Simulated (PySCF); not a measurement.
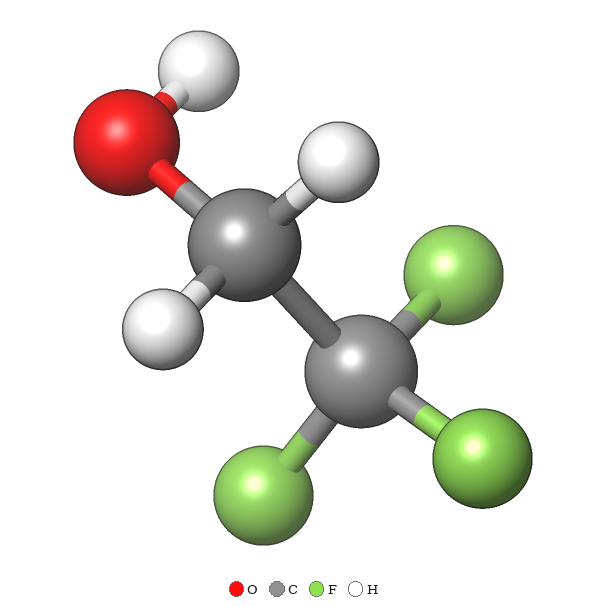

(Drawn from a calculation with PySCF.)

The picture shows a molecular structure as a ball-and-stick model. Every bond is drawn as one stick, whatever its order.

**Give the formula.**

C₂H₃F₃O, 9 atoms: 2 carbon, 3 hydrogen, 3 fluorine and 1 oxygen.

**Does it have rings?**

It has no ring.

**Name functional groups in it.**

Among them: alcohol, C–F bond.

The PBE0-D3(BJ)/def2-SVP geometry optimisation behind this (9 atoms in its input) took 18 s of wall time on one thread (processor not recorded).
